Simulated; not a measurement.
System: armchair BP nanoribbon (N = 6, H edges).

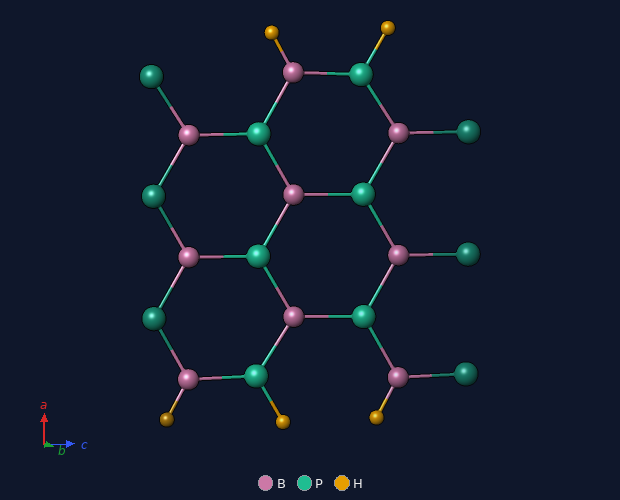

The structure (boron pink, phosphorus teal, hydrogen orange). Some periodic images of atoms are drawn too.

The cell holds 16 atoms: 6 B, 6 P and 4 H. Its edges and angles: a = 17.444 Å, b = 7.000 Å, c = 5.590 Å, α = 90.0°, β = 90.0°, γ = 90.0°. Vacuum lies along a and b. The structure's axis is c.

```xyz
16
Lattice="17.4440 0.0000 0.0000 0.0000 7.0000 0.0000 0.0000 0.0000 5.5899" Properties=species:S:1:pos:R:3
B     4.7012    3.5000    0.0027
B     7.9134    3.5000    0.0134
B    11.1222    3.5000    0.0179
P     4.7747    3.5000    1.8162
P     7.9209    3.5000    1.8731
P    11.1371    3.5000    1.8839
H    13.7936    3.5000    2.2275
H     3.5580    3.5000    2.5287
B     6.3220    3.5000    2.8129
B     9.5309    3.5000    2.8084
B    12.7431    3.5000    2.7977
P     6.3071    3.5000    4.6789
P     9.5234    3.5000    4.6681
P    12.6695    3.5000    4.6112
H     3.6506    3.5000    5.0225
H    13.8863    3.5000    5.3236
```

Level of theory: DFT PBE, plane waves, PAW; bands of a perfect wire. Run with cutoff 420 eV, 1×1×15 k-mesh, Fermi-Dirac occupations, smearing width 0.05 eV, PAW set soft 2.

Q: Give the electronic bands at this level of theory.

The 52 valence electrons fill 26 bands exactly, which allows a gap. The path shows a direct gap of 1.17 eV (valence top at Γ, conduction bottom at Γ).

Electronic bands along the path, in eV, zero at the Fermi level:

| point | band 23 | band 24 | band 25 | band 26 | band 27 | band 28 | band 29 | band 30 |
| --- | --- | --- | --- | --- | --- | --- | --- | --- |
| Γ | -2.41 | -1.24 | -1.07 | -0.58 | 0.58 | 0.97 | 1.23 | 2.90 |
| Z | -2.62 | -2.62 | -1.73 | -1.73 | 1.54 | 1.54 | 2.72 | 2.72 |

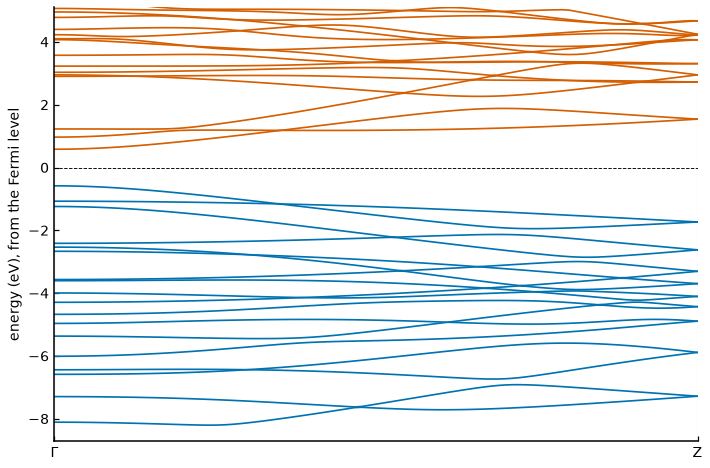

Electronic bands along the path; lines of filled and empty bands in two colours.

The run (SCF, bands and DOS, PBE, B3P3H2, 16 atoms, k-mesh 1×1×15, cutoff 420 eV) took 28 s on 4 threads of Intel Xeon Platinum 8488C (Sapphire Rapids), shared host.

[Logs are printed without paths, hosts, clocks, repeated set-up lines and the standing remarks that a program may print on its own settings, such as how far it seeks lower states.]

[Hosts, paths, dates, database ids (printed as entryN), source tags and the programs' standing remarks are cut or masked in the printed files.]
